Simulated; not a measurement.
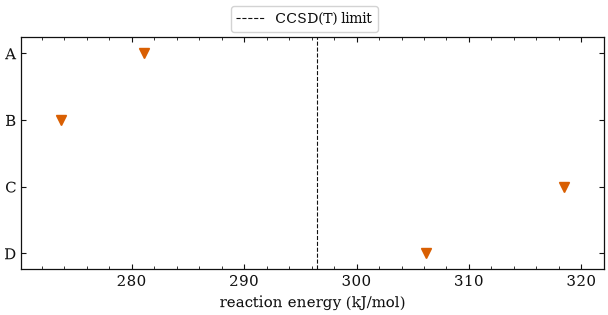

Electronic reaction energy of CH₄F₂SSi (FC[SiH](F)S) → CH₃FS (FCS) + SiHF (F[SiH]) [singlet] (SMILES in brackets) at several levels (functionals in def2-TZVPP unless a basis is named), isolated molecules at PBE0-D4 triple-zeta geometries, minima by their frequencies, no zero-point or thermal terms. The line is frozen-core CCSD(T) at the basis limit (MP2 extrapolated from triple and quadruple zeta, plus CCSD(T) less MP2 in a smaller set). The distance of CCSD/def2-SVP to the limit includes basis error. The limit lies 7.3 kJ/mol from CCSD(T)/def2-TZVPP, so the line itself is uncertain by a part of that.

The letters stand for CCSD/def2-SVP, HF/def2-TZVPP, PBE0-D4 and r2SCANh-D4. Which is which?

A: HF/def2-TZVPP (281.1 kJ/mol); B: CCSD/def2-SVP (273.7 kJ/mol); C: r2SCANh-D4 (318.5 kJ/mol); D: PBE0-D4 (306.2 kJ/mol).

Note: one conformer of each flexible molecule.
